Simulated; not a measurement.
# Amorphous Ge₂Sb₂Te₅ with 3 at. % N: density of states

Amorphous Ge₂Sb₂Te₅ with 3 at. % N. The cell has 74 atoms. It was melted and quenched with a machine-learned potential, then relaxed with the functional used here. A PBE calculation by the program (a plane-wave cutoff of 420 eV and the Γ point alone). The curves show what each element contributes.

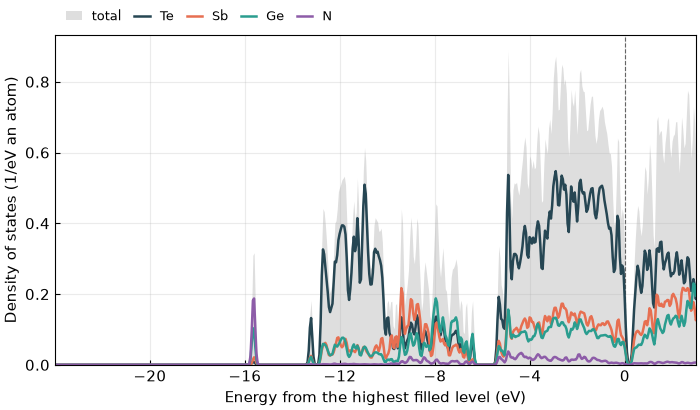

The gap between the highest filled and the lowest empty level is 0.4 eV. Only the Γ point was run; other k-points may narrow this a little. The uppermost 1.5 eV of filled states are mostly Te p (about 65 %), then Sb p (15 %). In the first eV above the gap, Te p has the largest share (about 50 %). PBE as a rule gives too small a gap. Spin–orbit coupling is left out. This cell is one sample of the disorder; single levels at the edges of the gap, and with them its width, differ from sample to sample.

Run time: 38 s on 4 threads of Arm Neoverse V2, shared host (SCF and DOS, PBE+D3(BJ), Ge8Sb8Te20N, 74 atoms, k-mesh 1×1×1, cutoff 420 eV).
